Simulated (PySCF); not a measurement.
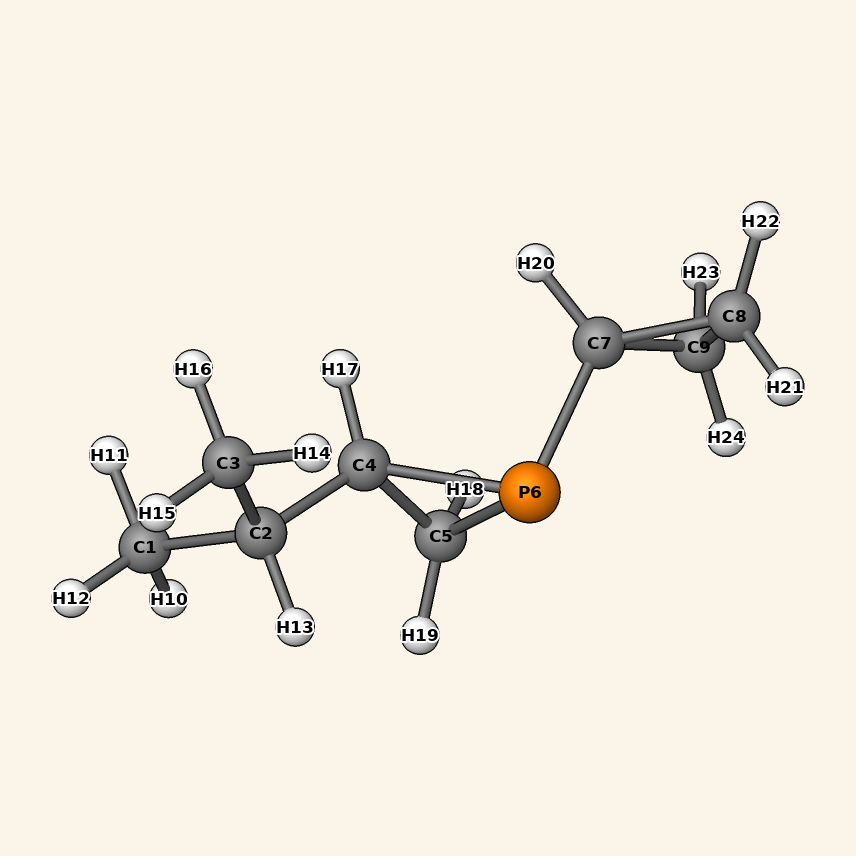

The questions are on Mulliken charges. The geometry was computed by an optimisation with GFN2-xTB. No frequency run is at hand to confirm it as a minimum. Properties computed with PBE0/pcSseg-1, gas phase (PySCF 2.14.0).

List the Mulliken charges.

```csv
atom,value (e)
C1,−0.19
C2,−0.31
C3,−0.20
C4,−0.40
C5,−0.28
P6,0.37
C7,−0.49
C8,−0.18
C9,−0.20
H10,0.11
H11,0.10
H12,0.11
H13,0.11
H14,0.12
H15,0.11
H16,0.10
H17,0.13
H18,0.15
H19,0.14
H20,0.15
H21,0.13
H22,0.13
H23,0.13
H24,0.13
```

Mulliken values depend strongly on the basis set and can even reverse the polarity of a bond. The geometry is semi-empirical. Around P such bond lengths and angles can be off by a tenth of an ångström or more and by several degrees, and values that hang on the shape move with them.

The PBE0/pcSseg-1 NMR shielding run behind this (24 atoms in its input) took 48 s (wall time) on one thread (processor not recorded).
